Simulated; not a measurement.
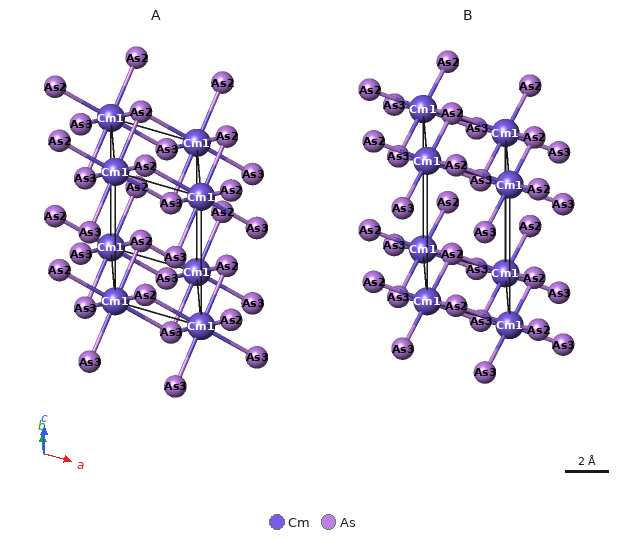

Two geometries of solid CmAs2 (built on the CdI2 type) (coarse preliminary run), drawn at one scale. One is the start of a relaxation, the other its converged end. Style: ball-and-stick. Shown: the cell of the calculation, from a free direction.

The calculation used DFT PBEsol, scalar-relativistic, plane waves, PAW. Set-up: plane-wave cutoff 420 eV; k-point mesh 6 × 6 × 4; occupations gaussian; smearing width 0.05 eV; collinear spin; cell relaxed at fixed volume; force threshold 0.04 eV/Å; at most 40 steps.

Which one is relaxed?

Structure B is the relaxed one. The largest moves relative to the cell, 0.83 Å, are those of As2 and As3. As3 goes along +c. Cm stays in place. The drawn cell changes at constant volume: a = b 4.536 → 4.353 Å (−4.0 %), c 7.318 → 7.945 Å (+8.6 %). Some distances before and after: Cm1–As2 3.203 → 2.774 Å. Among the angles between lasting bonds that change: As2–Cm1–As3 89.8° → 76.6°, As2–Cm1–As2 90.2° → 103.4°, Cm1–As2–Cm1 90.2° → 103.4°. The space group stays P-3m1 (No. 164). After 6 accepted moves (7 points after the start) the energy has fallen by 556 meV per atom. The largest force component goes from 1.5 to 0.012 eV/Å. Pressure: −8.56 GPa at the start and −0.18 GPa at the end. The SCF was repeated once at an unchanged geometry on a basis and grid sized afresh for the cell, which shifted the energy by 0.4 meV per atom at most. The run may lie on a higher electronic state than the lowest, so the end point isn't shown to be the ground-state structure. The run took 62 s on 4 threads of Arm Neoverse N1, on a shared host, peak memory 0.58 GiB.
